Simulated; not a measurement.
## Geometry relaxation of C2H4F2

System: C2H4F2, SMILES CC(F)F.
Method: RKS PBE0-D4/def2-TZVPP.

Figures and captions count atoms from 1; the log counts them from 0 in places.

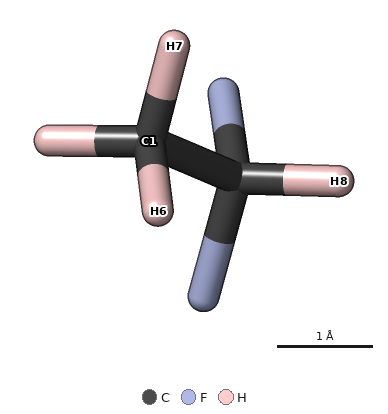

Fig. 1: The input geometry (stick view, seen at a tilt; atoms are numbered from 1 in the order of the input). Bond lengths as drawn: C–C 1.51 Å, C–F 1.37 Å and C–H 1.11 to 1.12 Å.

## Results in brief

- outcome: converged
- total energy: −7568.8102 eV
- mean-field energy: −7568.7349 eV
- SCF solution under orbital rotations: stable
- largest force (length of the vector) at the end: 0.002 eV/Å
- hardware: 4 threads of Intel Xeon (Sapphire Rapids), 64 GiB of memory available, shared host
- wall time: 7.1 s (CPU time 25 s)
- peak memory: 0.35 GiB

## The input
```yaml
crystal:
  periodic: [false, false, false]
  atoms:
    - { symbol: C, position_ang: [-1.40650043, -0.30596061, 0.3039629] }
    - { symbol: C, position_ang: [0.07586561, -0.02166756, 0.36044271] }
    - { symbol: F, position_ang: [0.76191361, -0.94322904, -0.38757087] }
    - { symbol: F, position_ang: [0.33864682, 1.21823057, -0.16220921] }
    - { symbol: H, position_ang: [-1.74558718, -0.26104227, -0.74944157] }
    - { symbol: H, position_ang: [-1.62050009, -1.31345953, 0.7094906] }
    - { symbol: H, position_ang: [-1.96475467, 0.44503431, 0.89530084] }
    - { symbol: H, position_ang: [0.49183633, -0.04817587, 1.39596462] }
basis:
  gaussian: { orbitals: def2-TZVPP }
hamiltonian:
  xc: pbe0
  dispersion: d4
relax:
  f_tol: 0.002
  max_steps: 150
```

Launch command:
```bash
dft run input.yaml --threads 4 --pin off --max-ram 10240MiB --backend cpu --events-out ev --progress --plain --runs-dir out
```

## Log
```
The last accepted step is kept in [file] (removed where the run ends without a failure and the disk answers)
Engine: dft, x86_64-unknown-linux-gnu
Functional definition: PBE0
  parameter a = 0.25
  parameter kappa = 0.804
  parameter beta = 0.06672455060314922
  exchange = (1 - a)*pbe_x(kappa = kappa, mu = beta*pi^2/3) + a*exact_x
  correlation = pbe_c(beta = beta)
908 factors; their error is unknown
mean field evaluation 1: about -7564.5637 eV, gradient 4.6e1 eV
mean field evaluation 2: about -7564.2127 eV, gradient 4.7e1 eV
mean field evaluation 4: about -7568.6872 eV, gradient 2.3e0 eV
mean field evaluation 8: about -7568.6922 eV, gradient 5.3e-2 eV
mean field evaluation 16: about -7568.7016 eV, gradient 9.9e-5 eV
mean field -7568.70161253 eV, -278.1446540104 hartree, gradient 1.7e-5 eV, S^2 0.000000; 0 other end points of the search recorded, 0 dependent functions left out
the calculation of the forces begins
reference -7568.70163475 eV, -278.1446548269 hartree; 17, 17 occupied and 163, 163 virtual orbitals, 908 factors
relax step   1: F+E_penalty+E_count = -7568.77680207 eV  Δ(F+E_penalty+E_count) = +0.000e0 eV  max|allowed force component| = 6.943e-1 eV/Å  Δτ_max = 0.0000 Å  (28 SCF iters, accepted)
these checks for a lower state are left out or cut short: starts, cluster_reference, orbital_swaps, neighbouring_geometries, increment
908 factors; their error is unknown
mean field -7568.73200948 eV, -278.1457710777 hartree, gradient 1.6e-5 eV, S^2 0.000000; 0 other end points of the search recorded, 0 dependent functions left out
the calculation of the forces begins
reference -7568.73203153 eV, -278.1457718877 hartree; 17, 17 occupied and 163, 163 virtual orbitals, 908 factors
relax step   2: F+E_penalty+E_count = -7568.80729042 eV  Δ(F+E_penalty+E_count) = -3.049e-2 eV  max|allowed force component| = 2.004e-1 eV/Å  Δτ_max = 0.0148 Å  (31 SCF iters, accepted)
these checks for a lower state are left out or cut short: starts, cluster_reference, orbital_swaps, neighbouring_geometries, increment
908 factors; their error is unknown
mean field evaluation 32: about -7568.7348 eV, gradient 1.6e-5 eV
mean field -7568.73482997 eV, -278.1458747287 hartree, gradient 1.6e-5 eV, S^2 0.000000; 0 other end points of the search recorded, 0 dependent functions left out
the calculation of the forces begins
reference -7568.73485195 eV, -278.1458755364 hartree; 17, 17 occupied and 163, 163 virtual orbitals, 908 factors
relax step   3: F+E_penalty+E_count = -7568.81015103 eV  Δ(F+E_penalty+E_count) = -2.861e-3 eV  max|allowed force component| = 1.796e-2 eV/Å  Δτ_max = 0.0101 Å  (32 SCF iters, accepted)
these checks for a lower state are left out or cut short: starts, cluster_reference, orbital_swaps, neighbouring_geometries, increment
908 factors; their error is unknown
mean field -7568.73485326 eV, -278.1458755844 hartree, gradient 1.6e-5 eV, S^2 0.000000; 0 other end points of the search recorded, 0 dependent functions left out
the calculation of the forces begins
reference -7568.73487524 eV, -278.1458763924 hartree; 17, 17 occupied and 163, 163 virtual orbitals, 908 factors
relax step   4: F+E_penalty+E_count = -7568.81017835 eV  Δ(F+E_penalty+E_count) = -2.731e-5 eV  max|allowed force component| = 8.035e-3 eV/Å  Δτ_max = 0.0010 Å  (31 SCF iters, accepted)
these checks for a lower state are left out or cut short: starts, cluster_reference, orbital_swaps, neighbouring_geometries, increment
908 factors; their error is unknown
mean field -7568.73485521 eV, -278.1458756563 hartree, gradient 1.6e-5 eV, S^2 0.000000; 0 other end points of the search recorded, 0 dependent functions left out
the calculation of the forces begins
reference -7568.73487720 eV, -278.1458764643 hartree; 17, 17 occupied and 163, 163 virtual orbitals, 908 factors
relax step   5: F+E_penalty+E_count = -7568.81017987 eV  Δ(F+E_penalty+E_count) = -1.518e-6 eV  max|allowed force component| = 1.398e-3 eV/Å  Δτ_max = 0.0002 Å  (31 SCF iters, accepted)
908 factors; their error is unknown
mean field evaluation 64: about -7568.7349 eV, gradient 2.3e-2 eV
```

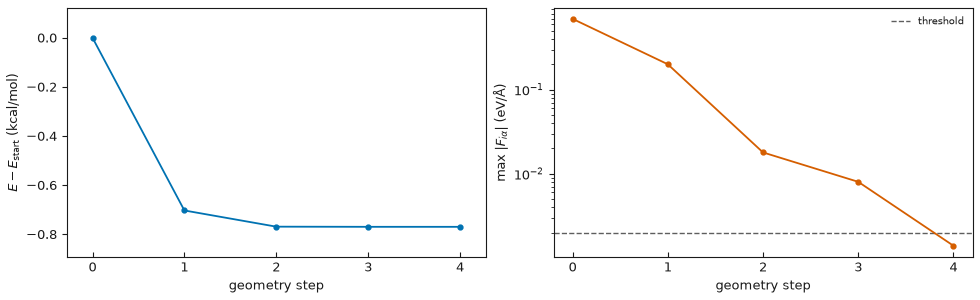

Fig. 2: Progress of the relaxation, step by step (the first geometry is step 0 here and step 1 in the log).

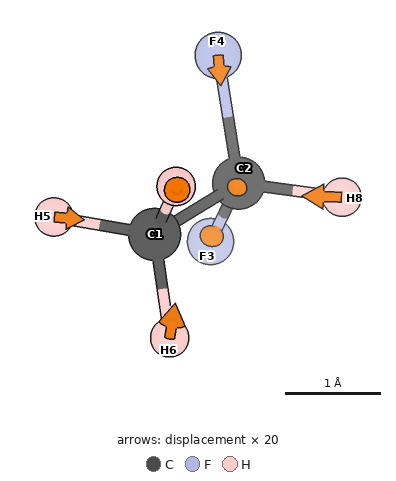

Fig. 3: The starting structure with the displacements as orange arrows, magnified 20 times (ball-and-stick view, seen at a tilt). The two geometries are laid on each other by the best rigid fit. The atom that moves furthest after the best rigid fit is H8 (0.022 Å). Largest moves by element: H 0.022 Å, F 0.017 Å, C 0.012 Å. Among the contacts that change: C2–H8 1.116 → 1.094 Å, C1–H5 1.108 → 1.090 Å, C1–C2 1.510 → 1.497 Å, C2–F3 1.371 → 1.361 Å. Over 4 geometry steps the energy falls by 0.77 kcal/mol. The largest force component goes from 0.69 to 0.0014 eV/Å. (Atoms are counted from 1 in the order of the input.)

```
mean field -7568.73485521 eV, -278.1458756563 hartree, gradient 1.6e-5 eV, S^2 0.000000; 1 other end points of the search recorded, 0 dependent functions left out
the calculation of the forces begins
reference -7568.73487720 eV, -278.1458764643 hartree; 17, 17 occupied and 163, 163 virtual orbitals, 908 factors
Total energy: -7568.81020185 eV, -278.1486445943 hartree
Atom 0 at    -1.404275    -0.305317     0.302096 Å, force    -0.000030    -0.000030     0.000005 eV/Å
Atom 1 at     0.064961    -0.024323     0.365533 Å, force     0.001398     0.000460    -0.001129 eV/Å
Atom 2 at     0.751772    -0.932188    -0.379617 Å, force    -0.000174     0.000705     0.000208 eV/Å
Atom 3 at     0.333721     1.203192    -0.156154 Å, force     0.000099    -0.000742     0.000248 eV/Å
Atom 4 at    -1.737193    -0.261445    -0.735047 Å, force    -0.000193    -0.000187     0.000433 eV/Å
Atom 5 at    -1.609531    -1.296948     0.704733 Å, force    -0.000137     0.000163     0.000147 eV/Å
Atom 6 at    -1.948790     0.435674     0.886917 Å, force    -0.000045    -0.000111    -0.000034 eV/Å
Atom 7 at     0.480254    -0.048915     1.377479 Å, force    -0.000919    -0.000259     0.000121 eV/Å
Dipole moment:    -0.323936    -0.095488     0.306423 e Å
```

## Trajectory as extended XYZ (Å, eV, eV/Å), 5 frames, from step=1 to step=5
```
8
Properties=species:S:1:pos:R:3:forces:R:3 step=1 energy=-7568.77680
C    -1.4065   -0.3060    0.3040   -0.2082  -0.0280  -0.1205
C     0.0759   -0.0217    0.3604   -0.0038  -0.0393   0.3769
F     0.7619   -0.9432   -0.3876   -0.2205   0.4355   0.2457
F     0.3386    1.2182   -0.1622   -0.0321  -0.5264   0.1463
H    -1.7456   -0.2610   -0.7494    0.1644  -0.0238   0.5284
H    -1.6205   -1.3135    0.7095    0.1555   0.5096  -0.1947
H    -1.9648    0.4450    0.8953    0.3263  -0.3643  -0.2877
H     0.4918   -0.0482    1.3960   -0.1815   0.0367  -0.6943
8
Properties=species:S:1:pos:R:3:forces:R:3 step=2 energy=-7568.80729
C    -1.4060   -0.3056    0.3017   -0.0245  -0.0048   0.0002
C     0.0677   -0.0239    0.3663    0.0146   0.0003   0.0301
F     0.7541   -0.9354   -0.3813   -0.0696   0.1290   0.0868
F     0.3346    1.2071   -0.1576   -0.0129  -0.1605   0.0573
H    -1.7412   -0.2614   -0.7399    0.0652  -0.0041   0.1575
H    -1.6126   -1.3018    0.7050    0.0327   0.1427  -0.0525
H    -1.9533    0.4385    0.8886    0.0814  -0.1064  -0.0791
H     0.4876   -0.0478    1.3832   -0.0868   0.0038  -0.2004
8
Properties=species:S:1:pos:R:3:forces:R:3 step=3 energy=-7568.81015
C    -1.4045   -0.3054    0.3025    0.0116   0.0026  -0.0037
C     0.0646   -0.0244    0.3653    0.0172   0.0047  -0.0104
F     0.7521   -0.9325   -0.3795   -0.0123   0.0108   0.0034
F     0.3339    1.2035   -0.1562   -0.0073  -0.0152   0.0010
H    -1.7363   -0.2611   -0.7345   -0.0120  -0.0010  -0.0141
H    -1.6097   -1.2970    0.7046   -0.0007  -0.0049   0.0026
H    -1.9490    0.4355    0.8871   -0.0024   0.0038   0.0033
H     0.4799   -0.0488    1.3767    0.0059  -0.0008   0.0180
8
Properties=species:S:1:pos:R:3:forces:R:3 step=4 energy=-7568.81018
C    -1.4043   -0.3053    0.3021    0.0009   0.0001   0.0008
C     0.0649   -0.0244    0.3657    0.0032   0.0016  -0.0080
F     0.7516   -0.9323   -0.3796   -0.0003   0.0019   0.0015
F     0.3335    1.2032   -0.1562    0.0005  -0.0022   0.0014
H    -1.7371   -0.2613   -0.7351   -0.0001  -0.0002   0.0008
H    -1.6095   -1.2970    0.7046   -0.0013  -0.0009   0.0007
H    -1.9487    0.4357    0.8869   -0.0015   0.0004   0.0006
H     0.4804   -0.0488    1.3775   -0.0014  -0.0006   0.0023
8
Properties=species:S:1:pos:R:3:forces:R:3 step=5 energy=-7568.81018
C    -1.4043   -0.3053    0.3021    0.0000   0.0000   0.0000
C     0.0650   -0.0243    0.3655    0.0014   0.0005  -0.0011
F     0.7518   -0.9322   -0.3796   -0.0002   0.0007   0.0002
F     0.3337    1.2032   -0.1562    0.0001  -0.0007   0.0002
H    -1.7372   -0.2614   -0.7350   -0.0002  -0.0002   0.0004
H    -1.6095   -1.2969    0.7047   -0.0001   0.0002   0.0001
H    -1.9488    0.4357    0.8869    0.0000  -0.0001   0.0000
H     0.4803   -0.0489    1.3775   -0.0009  -0.0003   0.0001
```
